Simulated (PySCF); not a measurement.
Input

```
{"job": {"kind": "uv", "xc": "CAM-B3LYP", "basis": "def2-SVPD", "ip": true, "nstates": 10}, "charge": 0, "multiplicity": 1}
Sn     0.032824    -0.008029    -0.855423
C     -0.008622    -0.017217     1.283168
H     -1.053980     0.066300     1.609094
H      0.574365     0.840422     1.644100
H      0.430539    -0.959648     1.636323
I      2.568384    -0.023194    -1.754167
I     -1.184237     2.190290    -1.810743
I     -1.221053    -2.174593    -1.836062
```

Launched as:

```sh
OMP_NUM_THREADS=1 python probes_run.py task.json out
```

Geometry: PBE0-D3(BJ)/def2-SVP; core potentials replace the inner electrons of Sn and I.

Level of theory: CAM-B3LYP/def2-SVPD, SCF density, gas phase, scalar-relativistic core potentials on the heavy atoms in PySCF.

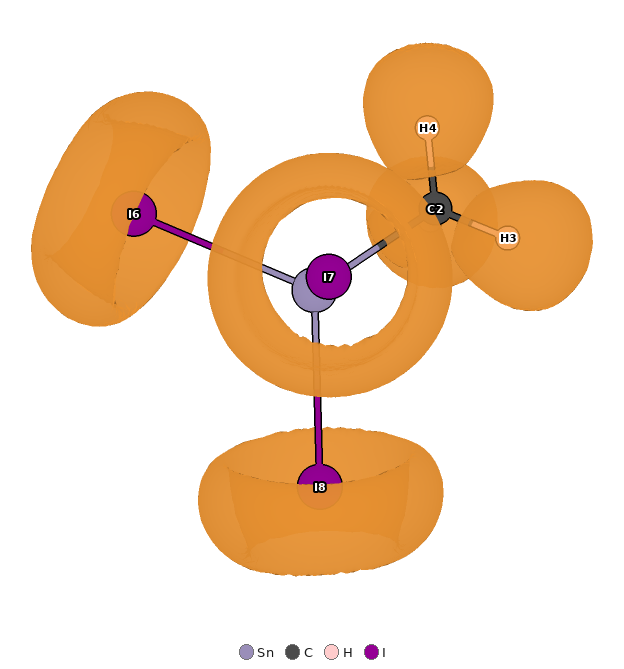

CH3I3Sn (SnMeI3). Isosurface of the electron localisation function at 0.8 (orange), seen at an oblique angle. Core shells and regions of very low density are left out.

Describe the localisation domains.

Answer. The ELF exceeds this value in three regions around hydrogen nuclei, one lobe of the valence shell of C pointing towards Sn (polar bonds) and three rings or bowls of non-bonding electrons around I.

Values along some short contacts:
C–Sn (2.14 Å): the ELF peaks at about 0.90 in the valence shell of C, 0.7 Å from its nucleus, and drops to about 0.20 between the two atoms. Sn–I (2.69 Å): the ELF peaks at about 0.70 in the valence shell of I, 1.2 Å from its nucleus, and drops to about 0.20 between the two atoms.

Run time: the TDDFT CAM-B3LYP/def2-SVPD run behind this (8 atoms in its input) took 8 min of wall time on one thread of AMD EPYC, with a peak memory of 1.1 GiB. The host was shared, so the time is rough.
